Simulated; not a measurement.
# LaN: how the settings move a single-point run

Aim: see which settings change the result for LaN, by how much, and at what cost. The cell is built on a prototype (CsCl type) and needn't be the phase found in nature.

Computed with an electronic-structure code (reference: DFT, r2SCAN, plane waves, PAW, unless a step's input says otherwise).

4 further runs of the same task are left out: 4 that didn't finish.

## (1) The starting structure

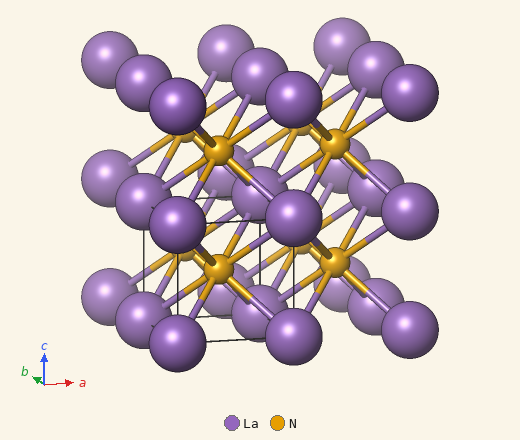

Start, viewed slightly off an axis; lanthanum purple, nitrogen amber. 2×2×2 cells are drawn. Atoms on the faces are drawn again on the opposite ones.

As a file:

```cif
data_structure
_symmetry_space_group_name_H-M 'P 1'
_symmetry_Int_Tables_number 1
_cell_length_a 3.1661
_cell_length_b 3.1661
_cell_length_c 3.1661
_cell_angle_alpha 90.000
_cell_angle_beta 90.000
_cell_angle_gamma 90.000
_cell_volume 31.74
loop_
_atom_site_label
_atom_site_type_symbol
_atom_site_fract_x
_atom_site_fract_y
_atom_site_fract_z
_atom_site_occupancy
La1 La 0.00000 0.00000 0.00000 1
N1 N 0.50000 0.50000 0.50000 1
```

## (2) The reference run

Input file input.yaml:

```yaml
crystal:
  lattice:
    - [3.1661152582, 0.0, 0.0]
    - [0.0, 3.1661152582, 0.0]
    - [0.0, 0.0, 3.1661152582]
  atoms:
    - { symbol: La, position: [0.0, 0.0, 0.0] }
    - { symbol: "N", position: [0.5, 0.5, 0.5] }
kpoints:
  mp_grid: { grid: [6, 6, 6] }
hamiltonian:
  xc: r2scan
scf:
  occupations: { method: fermi_dirac, width: 0.02 }
  n_extra_bands: 4
output:
  forces: true
  stress: true
  eigenvalues: true
```

Started as:

```sh
dft run input.yaml --threads 4 --pin off --max-ram 3686MiB --backend cpu --events-out ev --progress --plain --runs-dir out
```

The program printed (excerpt; [...] marks lines left out):

```text
Warning: RAYON_NUM_THREADS=4 ignored (pool sized by the plan → 4); use --threads N
scf.n_extra_bands = 4 over 8 filled bands (N_el = 16.0): the run solves 12 bands
[...]
Pseudopotentials: kind: paw
Pseudopotential: La, paw, valence charge 11, recommended cutoff 500 eV (meta_gga), La.paw
Pseudopotential: N, paw, valence charge 5, recommended cutoff 500 eV (meta_gga), N.paw
Functional definition: r2SCAN
[...]
Crystal: 2 atoms, lattice volume = 31.738 Å³
Basis set: ecut = 500 eV, 799 PW (Γ), exchange–correlation on 96×96×96 points (64 copies of the dense FFT grid, shifted against one another)
Bands: 12, of which v1, the nominal top of the filled ones, is band 8 counted from 1 (7 counted from 0)
Symmetry: 48 space group operations
Space group: Pm-3m (ITA 221), of the structure as read, at distance tolerance 3.2e-5 Å
k-points: 20 of 216
[...]
SCF iter   1: F=—  HF=-6651.283145 eV  |F-HF|=—  |Δ(HF+E_count)|=         —  Δρ=2.27e-2  dr2=3.01e-1  dr2_τ=9.54e-2  ethr=1.77e-3  ⟨swp⟩=4.0  Hψ=1158  notcnv=0
[...]
SCF iter   9: F=-6651.345808 eV  HF=-6651.345808 eV  |F-HF|=5.18e-8  |Δ(HF+E_count)|=   1.81e-7  Δρ=1.32e-5  dr2=7.39e-8  dr2_τ=7.20e-10  ethr=6.25e-10  ⟨swp⟩=3.5  Hψ=954  notcnv=0
[...]
SCF converged after 9 iterations
Free energy (F): -6651.345808 eV
[...]
E sigma→0 (E₀):  -6651.344811 eV
Entropy (-TS):   -0.001993 eV (-0.997 meV/atom)
Fermi energy:    14.353533 eV
[...]
--- Forces (eV/Å), atoms counted from 1 ---
  atom   1  La    -0.00000000     0.00000000     0.00000000
  atom   2  N      0.00000000     0.00000000     0.00000000
[...]
--- Stress (GPa, compression-positive) ---
       -0.169203      -0.000000       0.000000
        0.000000      -0.169203       0.000000
        0.000000      -0.000000      -0.169203
  P = ⅓ Tr σ = -0.1692 GPa (-1.692 kbar)
--- Band table (eV; the first three rows and the last of 20) ---
  k-point 0: bands = ["-18.9119", "-0.7725", "-0.7725", "-0.7725", "1.2427", "14.1198", "14.1198", "14.6383", "14.6383", "14.6383", "18.0163", "18.0163"]
[...]
```

Wall time 1.4 s (4 threads of Arm Neoverse N1, shared host); peak memory 0.4 GiB.

## (3) Changed: ecutwfc 300

input.yaml, as its differences from that of step 2:

```diff
@@ -19 +19,3 @@
   eigenvalues: true
+basis:
+  ecutwfc: 300
```

Started as:

```sh
dft run input.yaml --threads 4 --pin off --max-ram 3686MiB --backend cpu --events-out ev --progress --plain --runs-dir out
```

The program printed (excerpt; [...] marks lines left out):

```text
Warning: basis.ecutwfc = 300 eV is below the records' recommended 500 eV, and the density's cutoff is lower with it unless basis.ecutrho_ratio is high enough to keep the records' density cutoff: compare with a run at a higher cutoff
Warning: RAYON_NUM_THREADS=4 ignored (pool sized by the plan → 4); use --threads N
scf.n_extra_bands = 4 over 8 filled bands (N_el = 16.0): the run solves 12 bands
[...]
[... 4 set-up lines as earlier in the session ...]
[...]
Crystal: 2 atoms, lattice volume = 31.738 Å³
Basis set: ecut = 300 eV, 365 PW (Γ), exchange–correlation on 72×72×72 points (64 copies of the dense FFT grid, shifted against one another)
Bands: 12, of which v1, the nominal top of the filled ones, is band 8 counted from 1 (7 counted from 0)
[... 2 set-up lines as earlier in the session ...]
k-points: 20 of 216
[...]
SCF iter   1: F=—  HF=-6650.966435 eV  |F-HF|=—  |Δ(HF+E_count)|=         —  Δρ=2.12e-2  dr2=2.43e-1  dr2_τ=8.06e-2  ethr=1.77e-3  ⟨swp⟩=4.0  Hψ=1136  notcnv=0
[...]
SCF iter   8: F=-6651.047639 eV  HF=-6651.047639 eV  |F-HF|=1.22e-8  |Δ(HF+E_count)|=   5.32e-8  Δρ=8.45e-6  dr2=2.44e-8  dr2_τ=7.37e-10  ethr=6.25e-10  ⟨swp⟩=5.0  Hψ=1036  notcnv=0
[...]
SCF converged after 8 iterations
Free energy (F): -6651.047639 eV
[...]
E sigma→0 (E₀):  -6651.046652 eV
Entropy (-TS):   -0.001974 eV (-0.987 meV/atom)
Fermi energy:    14.364988 eV
[...]
--- Forces (eV/Å), atoms counted from 1 ---
  atom   1  La    -0.00000000     0.00000000    -0.00000000
  atom   2  N      0.00000000    -0.00000000    -0.00000000
[...]
--- Stress (GPa, compression-positive) ---
       -0.722303       0.000000       0.000000
        0.000000      -0.722303      -0.000000
        0.000000       0.000000      -0.722303
  P = ⅓ Tr σ = -0.7223 GPa (-7.223 kbar)
--- Band table (eV; the first three rows and the last of 20) ---
  k-point 0: bands = ["-18.9166", "-0.7677", "-0.7677", "-0.7677", "1.1933", "14.1249", "14.1249", "14.6553", "14.6553", "14.6553", "18.0419", "18.0419"]
[...]
```

Run time: 1 s. Hardware: 4 threads of Arm Neoverse N1, shared host; peak memory 0.34 GiB.

Changing the cutoff moves the energy by +149.1 meV/atom, and the pressure goes from -0.2 to -0.7 GPa. The lower cutoff gives the higher energy: the smaller basis describes the state less well. The log warns that the cutoff is under what these potentials recommend, so the shift is basis error.

## (4) Variant: eigensolver.kind dense

input.yaml, as its differences from that of step 2:

```diff
@@ -15,2 +15,3 @@
   n_extra_bands: 4
+  eigensolver: { kind: dense }
 output:
```

Started as:

```sh
dft run input.yaml --threads 4 --pin off --max-ram 3686MiB --backend cpu --events-out ev --progress --plain --runs-dir out
```

The program printed (excerpt; [...] marks lines left out):

```text
Warning: RAYON_NUM_THREADS=4 ignored (pool sized by the plan → 4); use --threads N
scf.n_extra_bands = 4 over 8 filled bands (N_el = 16.0): the run solves 12 bands
[...]
[... 4 set-up lines as earlier in the session ...]
[...]
Crystal: 2 atoms, lattice volume = 31.738 Å³
Basis set: ecut = 500 eV, 799 PW (Γ), exchange–correlation on 96×96×96 points (64 copies of the dense FFT grid, shifted against one another)
Bands: 12, of which v1, the nominal top of the filled ones, is band 8 counted from 1 (7 counted from 0)
[... 2 set-up lines as earlier in the session ...]
k-points: 20 of 216
[...]
Eigensolver: Dense (20 Hₖ)
[...]
SCF iter   1: F=—  HF=-6651.282830 eV  |F-HF|=—  |Δ(HF+E_count)|=         —  Δρ=2.27e-2  dr2=2.99e-1  dr2_τ=9.50e-2  ethr=1.00e-1
[...]
SCF iter   9: F=-6651.345808 eV  HF=-6651.345808 eV  |F-HF|=3.86e-8  |Δ(HF+E_count)|=   1.52e-7  Δρ=1.53e-5  dr2=7.87e-8  dr2_τ=1.03e-9  ethr=1.25e-8
[...]
SCF converged after 9 iterations
Free energy (F): -6651.345808 eV
[...]
E sigma→0 (E₀):  -6651.344811 eV
Entropy (-TS):   -0.001993 eV (-0.997 meV/atom)
Fermi energy:    14.353522 eV
[...]
--- Forces (eV/Å), atoms counted from 1 ---
  atom   1  La    -0.00000000     0.00000000     0.00000000
  atom   2  N      0.00000000    -0.00000000    -0.00000000
[...]
--- Stress (GPa, compression-positive) ---
       -0.169242      -0.000000       0.000000
       -0.000000      -0.169242       0.000000
        0.000000       0.000000      -0.169242
  P = ⅓ Tr σ = -0.1692 GPa (-1.692 kbar)
--- Band table (eV; the first three rows and the last of 20) ---
  k-point 0: bands = ["-18.9119", "-0.7726", "-0.7726", "-0.7726", "1.2427", "14.1197", "14.1197", "14.6383", "14.6383", "14.6383", "18.0163", "18.0163"]
[...]
```

It took 45 s on 4 threads of Arm Neoverse N1, shared host; peak memory 0.74 GiB.

Energy and cycle count are those of the reference, so the change (solver) left the result and the number of cycles as they were. Cost: 45 s against 1.4 s.

## (5) Variant: occupations.method cold, occupations.width 0.2

input.yaml, as its differences from that of step 2:

```diff
@@ -13,3 +13,3 @@
 scf:
-  occupations: { method: fermi_dirac, width: 0.02 }
+  occupations: { method: cold, width: 0.2 }
   n_extra_bands: 4
```

Started as:

```sh
dft run input.yaml --threads 4 --pin off --max-ram 3686MiB --backend cpu --events-out ev --progress --plain --runs-dir out
```

The program printed (excerpt; [...] marks lines left out):

```text
Warning: RAYON_NUM_THREADS=4 ignored (pool sized by the plan → 4); use --threads N
scf.n_extra_bands = 4 over 8 filled bands (N_el = 16.0): the run solves 12 bands
[...]
[... 4 set-up lines as earlier in the session ...]
[...]
Crystal: 2 atoms, lattice volume = 31.738 Å³
Basis set: ecut = 500 eV, 799 PW (Γ), exchange–correlation on 96×96×96 points (64 copies of the dense FFT grid, shifted against one another)
Bands: 12, of which v1, the nominal top of the filled ones, is band 8 counted from 1 (7 counted from 0)
[... 2 set-up lines as earlier in the session ...]
k-points: 20 of 216
[...]
SCF converged after 8 iterations
Stability not checked: this state was not tested for a lower state beside it, because cold or Methfessel-Paxton smearing, or corrected tetrahedra, fill the levels in a way that the test cannot read (fill_not_monotonic; see scf.lower_state_search)
Free energy (F): -6651.341800 eV
[...]
E sigma→0 (E₀):  -6651.345251 eV
Entropy (-TS):   0.010351 eV (5.175 meV/atom)
Fermi energy:    14.385960 eV
[...]
--- Forces (eV/Å), atoms counted from 1 ---
  atom   1  La    -0.00000000    -0.00000000    -0.00000000
  atom   2  N      0.00000000    -0.00000000     0.00000000
[...]
--- Stress (GPa, compression-positive) ---
       -0.155453      -0.000000       0.000000
       -0.000000      -0.155453       0.000000
        0.000000       0.000000      -0.155453
  P = ⅓ Tr σ = -0.1555 GPa (-1.555 kbar)
--- Band table (eV; the first three rows and the last of 20) ---
  k-point 0: bands = ["-18.9142", "-0.7748", "-0.7748", "-0.7748", "1.2473", "14.1192", "14.1192", "14.6422", "14.6422", "14.6422", "18.0150", "18.0150"]
[...]
```

Wall time 1.3 s (4 threads of Arm Neoverse N1, shared host); peak memory 0.39 GiB.

Changing the smearing leaves the energy as it was (-0.2 meV/atom). Cost: 8 SCF cycles against 9.

## (6) Changing settings: ecutrho_ratio 12

input.yaml, as its differences from that of step 2:

```diff
@@ -15,2 +15,3 @@
   n_extra_bands: 4
+  max_iter: 78
 output:
@@ -19 +20,3 @@
   eigenvalues: true
+basis:
+  ecutrho_ratio: 12
```

Started as:

```sh
dft run input.yaml --threads 4 --pin off --max-ram 3686MiB --backend cpu --events-out ev --progress --plain --runs-dir out
```

The program printed (excerpt; [...] marks lines left out):

```text
Warning: RAYON_NUM_THREADS=4 ignored (pool sized by the plan → 4); use --threads N
scf.n_extra_bands = 4 over 8 filled bands (N_el = 16.0): the run solves 12 bands
[...]
[... 4 set-up lines as earlier in the session ...]
[...]
Crystal: 2 atoms, lattice volume = 31.738 Å³
Basis set: ecut = 500 eV, 799 PW (Γ), exchange–correlation on 160×160×160 points (64 copies of the dense FFT grid, shifted against one another)
Bands: 12, of which v1, the nominal top of the filled ones, is band 8 counted from 1 (7 counted from 0)
[... 2 set-up lines as earlier in the session ...]
k-points: 20 of 216
[...]
SCF iter   1: F=—  HF=-6651.283503 eV  |F-HF|=—  |Δ(HF+E_count)|=         —  Δρ=2.27e-2  dr2=3.01e-1  dr2_τ=9.54e-2  ethr=1.77e-3  ⟨swp⟩=4.0  Hψ=1158  notcnv=0
[...]
SCF iter   9: F=-6651.345795 eV  HF=-6651.345795 eV  |F-HF|=5.99e-8  |Δ(HF+E_count)|=   2.08e-7  Δρ=1.38e-5  dr2=8.34e-8  dr2_τ=7.71e-10  ethr=6.25e-10  ⟨swp⟩=3.5  Hψ=948  notcnv=0
[...]
SCF converged after 9 iterations
Free energy (F): -6651.345795 eV
[...]
E sigma→0 (E₀):  -6651.344799 eV
Entropy (-TS):   -0.001993 eV (-0.997 meV/atom)
Fermi energy:    14.353508 eV
[...]
--- Forces (eV/Å), atoms counted from 1 ---
  atom   1  La    -0.00000000     0.00000000     0.00000000
  atom   2  N      0.00000000    -0.00000000     0.00000000
[...]
--- Stress (GPa, compression-positive) ---
       -0.169377       0.000000       0.000000
        0.000000      -0.169377       0.000000
        0.000000       0.000000      -0.169377
  P = ⅓ Tr σ = -0.1694 GPa (-1.694 kbar)
--- Band table (eV; the first three rows and the last of 20) ---
  k-point 0: bands = ["-18.9118", "-0.7725", "-0.7725", "-0.7725", "1.2427", "14.1197", "14.1197", "14.6383", "14.6383", "14.6383", "18.0164", "18.0164"]
[...]
```

Run time: 2.2 s. Hardware: 4 threads of Arm Neoverse N1, shared host; peak memory 0.64 GiB.

Changing the numerical grids leaves the energy as it was (0.0 meV/atom). Cost: 2.2 s against 1.4 s.

## (7) Changed: ecutwfc 250

input.yaml, as its differences from that of step 2:

```diff
@@ -19 +19,3 @@
   eigenvalues: true
+basis:
+  ecutwfc: 250
```

Started as:

```sh
dft run input.yaml --threads 4 --pin off --max-ram 3686MiB --backend cpu --events-out ev --progress --plain --runs-dir out
```

The program printed (excerpt; [...] marks lines left out):

```text
Warning: basis.ecutwfc = 250 eV is below the records' recommended 500 eV, and the density's cutoff is lower with it unless basis.ecutrho_ratio is high enough to keep the records' density cutoff: compare with a run at a higher cutoff
Warning: RAYON_NUM_THREADS=4 ignored (pool sized by the plan → 4); use --threads N
scf.n_extra_bands = 4 over 8 filled bands (N_el = 16.0): the run solves 12 bands
[...]
[... 4 set-up lines as earlier in the session ...]
[...]
Crystal: 2 atoms, lattice volume = 31.738 Å³
Basis set: ecut = 250 eV, 257 PW (Γ), exchange–correlation on 72×72×72 points (64 copies of the dense FFT grid, shifted against one another)
Bands: 12, of which v1, the nominal top of the filled ones, is band 8 counted from 1 (7 counted from 0)
[... 2 set-up lines as earlier in the session ...]
k-points: 20 of 216
[...]
SCF iter   1: F=—  HF=-6650.035725 eV  |F-HF|=—  |Δ(HF+E_count)|=         —  Δρ=2.38e-2  dr2=1.14e-1  dr2_τ=4.99e-2  ethr=1.77e-3  ⟨swp⟩=4.0  Hψ=1131  notcnv=0
[...]
SCF iter   8: F=-6650.149213 eV  HF=-6650.149213 eV  |F-HF|=5.36e-10  |Δ(HF+E_count)|=   2.12e-8  Δρ=1.55e-6  dr2=8.62e-10  dr2_τ=1.18e-10  ethr=6.25e-10  ⟨swp⟩=4.7  Hψ=935  notcnv=0
[...]
SCF converged after 8 iterations
Free energy (F): -6650.149213 eV
[...]
E sigma→0 (E₀):  -6650.148426 eV
Entropy (-TS):   -0.001575 eV (-0.788 meV/atom)
Fermi energy:    14.453707 eV
[...]
--- Forces (eV/Å), atoms counted from 1 ---
  atom   1  La    -0.00000000     0.00000000    -0.00000000
  atom   2  N      0.00000000    -0.00000000    -0.00000000
[...]
--- Stress (GPa, compression-positive) ---
        2.272317      -0.000000       0.000000
        0.000000       2.272317       0.000000
        0.000000       0.000000       2.272317
  P = ⅓ Tr σ = 2.2723 GPa (22.723 kbar)
--- Band table (eV; the first three rows and the last of 20) ---
  k-point 0: bands = ["-18.8901", "-0.7228", "-0.7228", "-0.7228", "1.0490", "14.1450", "14.1450", "14.8011", "14.8011", "14.8011", "18.3678", "18.3678"]
[...]
```

Run time: 0.94 s. Hardware: 4 threads of Arm Neoverse N1, shared host; peak memory 0.34 GiB.

Changing the cutoff moves the energy by +598.3 meV/atom, and the pressure goes from -0.2 to 2.3 GPa. The lower cutoff gives the higher energy: the smaller basis describes the state less well. The log warns that the cutoff is under what these potentials recommend, so the shift is basis error. Cost: 8 SCF cycles against 9, 0.94 s against 1.4 s.

## (8) Variant: xc lda

input.yaml, as its differences from that of step 2:

```diff
@@ -11,3 +11,3 @@
 hamiltonian:
-  xc: r2scan
+  xc: lda
 scf:
```

Started as:

```sh
dft run input.yaml --threads 4 --pin off --max-ram 3686MiB --backend cpu --events-out ev --progress --plain --runs-dir out
```

The program printed (excerpt; [...] marks lines left out):

```text
Warning: RAYON_NUM_THREADS=4 ignored (pool sized by the plan → 4); use --threads N
scf.n_extra_bands = 4 over 8 filled bands (N_el = 16.0): the run solves 12 bands
[...]
[... 1 set-up line as earlier in the session ...]
Pseudopotential: La, paw, valence charge 11, recommended cutoff 420 eV (normal), La.paw
Pseudopotential: N, paw, valence charge 5, recommended cutoff 420 eV (normal), N.paw
Functional definition: SPW92
[...]
Crystal: 2 atoms, lattice volume = 31.738 Å³
Basis set: ecut = 420 eV, 619 PW (Γ)
Bands: 12, of which v1, the nominal top of the filled ones, is band 8 counted from 1 (7 counted from 0)
[... 2 set-up lines as earlier in the session ...]
k-points: 20 of 216
[...]
SCF iter   1: F=—  HF=-6451.781802 eV  |F-HF|=—  |Δ(HF+E_count)|=         —  Δρ=9.77e-3  dr2=2.29e-2  ethr=1.77e-3  ⟨swp⟩=4.2  Hψ=1133  notcnv=0
[...]
the search or the solves at the SCF's close seem to have found levels that the self-consistency loop had missed (the run counts 1). By its estimate they hold under 1e-12 electrons; where the run keeps them, the occupations were computed again with them
[...]
SCF converged after 7 iterations
Free energy (F): -6451.776787 eV
[...]
E sigma→0 (E₀):  -6451.775998 eV
Entropy (-TS):   -0.001579 eV (-0.789 meV/atom)
Fermi energy:    14.045168 eV
[...]
--- Forces (eV/Å), atoms counted from 1 ---
  atom   1  La    -0.00000000    -0.00000000     0.00000000
  atom   2  N      0.00000000    -0.00000000     0.00000000
[...]
--- Stress (GPa, compression-positive) ---
       -8.388557       0.000000       0.000000
        0.000000      -8.388557       0.000000
        0.000000       0.000000      -8.388557
  P = ⅓ Tr σ = -8.3886 GPa (-83.886 kbar)
--- Band table (eV; the first three rows and the last of 20) ---
  k-point 0: bands = ["-18.0568", "-0.2966", "-0.2966", "-0.2966", "1.9505", "13.5001", "13.5001", "14.3171", "14.3171", "14.3171", "17.2130", "17.2130"]
[...]
```

It took 0.85 s on 4 threads of Arm Neoverse N1, shared host; peak memory 0.32 GiB.

Total energies don't compare across a change of functional; the pressure goes from -0.2 to -8.4 GPa. At this fixed cell a lower pressure means that this functional prefers a smaller volume than the reference. Cost: 7 SCF cycles against 9, 0.85 s against 1.4 s.

## (9) All runs together

```csv
run,ending,energy change,pressure (GPa),gap (eV),force (eV/Å),cycles,time
reference,converged,0,-0.2,0.00,0.00,9,1.4 s
1: ecutwfc 300,converged,+149.1 meV/atom,-0.7,0.00,0.00,8,1 s
2: eigensolver.kind dense,converged,0.0 meV/atom,-0.2,0.00,0.00,9,45 s
"3: occupations.method cold, occupations.width 0.2",converged,-0.2 meV/atom (σ→0),-0.2,0.00,0.00,8,1.3 s
4: ecutrho_ratio 12,converged,0.0 meV/atom,-0.2,0.00,0.00,9,2.2 s
5: ecutwfc 250,converged,+598.3 meV/atom,2.3,0.00,0.00,8,0.94 s
6: xc lda,converged,not comparable,-8.4,0.00,0.00,7,0.85 s
```

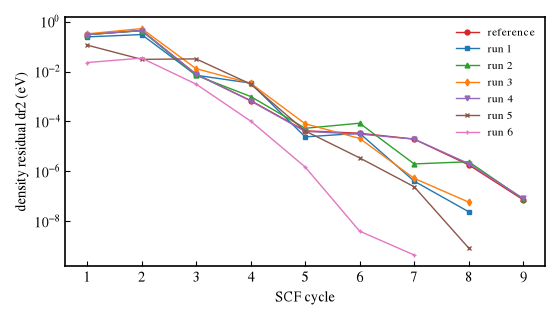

Residual by cycle in the longest SCF loop of each run; runs are numbered as in the table.

Runs 1 and 5 ran under the cutoff that the potentials recommend, as the log warns, so basis error is mixed into their values, and swamps them where the cutoff is far short. Of the variants the dearest is «eigensolver.kind dense» (45 s), the cheapest «xc lda» (0.85 s), on a shared host.
